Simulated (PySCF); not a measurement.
## Electronic structure of SiN (charge +1, triplet) in real space

```json
{"atom": "Si", "x (Å)": "0.0000", "y (Å)": "0.0000", "z (Å)": "-0.6014"}
{"atom": "N", "x (Å)": "0.0000", "y (Å)": "0.0000", "z (Å)": "1.2016"}
```

Level of theory: PBE0/def2-SVP, non-relativistic Hamiltonian with scalar-relativistic core potentials where named, at a bond length of 1.803 Å in PySCF.

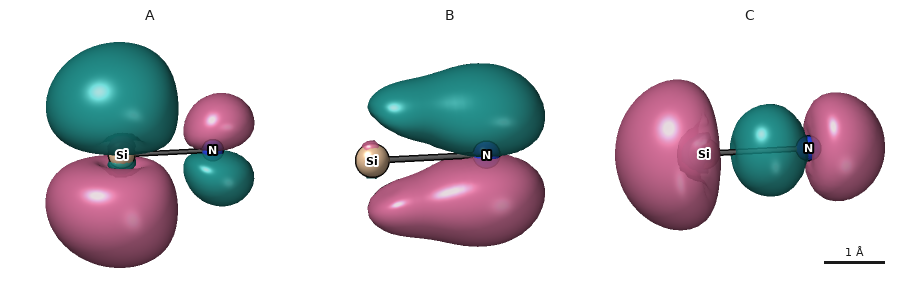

Figure 1. Three frontier α-spin orbitals, each drawn at the value that holds 80 % of its norm (teal and pink are the two phases), in no order; of a degenerate pair one member is drawn.

Q: Label each orbital by symmetry, say whether it is occupied, and order them by energy.

A: Orbital B: π, occupied in this spin, −17.50 eV; mainly on N (85 %).
Orbital C: σ, occupied in this spin, −15.79 eV; shared between the atoms (Si 50 %, N 50 %).
Orbital A: π, empty in this spin, −10.03 eV; mainly on Si (90 %).

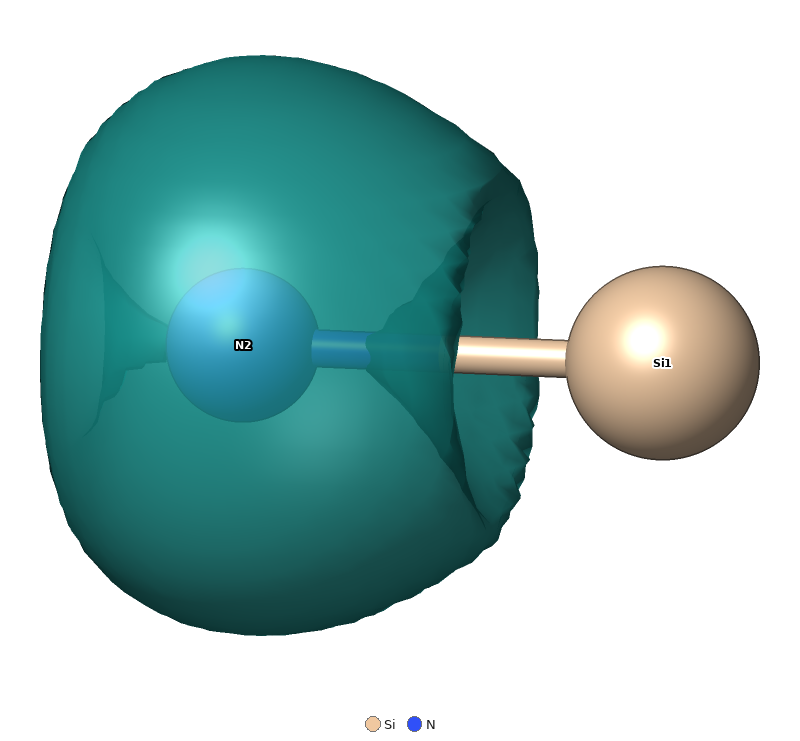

Figure 2. Isosurfaces of the spin density (α minus β) at +0.05 (teal) and −0.05 e/Å³ (pink), seen from one side.

Q: Where is the unpaired spin?

A: The unpaired spin (2 electrons) lies mostly on N2 (about 1.7) and Si1 (about 0.3), in electrons by Hirshfeld's partition.

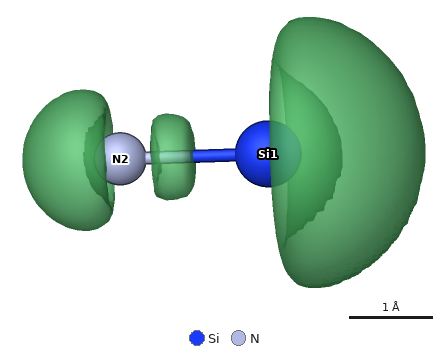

Figure 3. Isosurface of the ELF at 0.85 (green), seen from one side. Core shells and regions of very low density are left out.

Q: Identify the bonds, lone pairs and shells in this picture.

A: The ELF exceeds this value in one region between bonded N–Si atoms (shared pairs), one lobe on N, pointing away from the bonds (non-bonding electrons) and one lobe on Si, pointing away from the bonds (non-bonding electrons). Along the contacts the grid gives the following. Si–N (1.80 Å): the ELF peaks at about 0.95 between the atoms (a polar covalent bond).
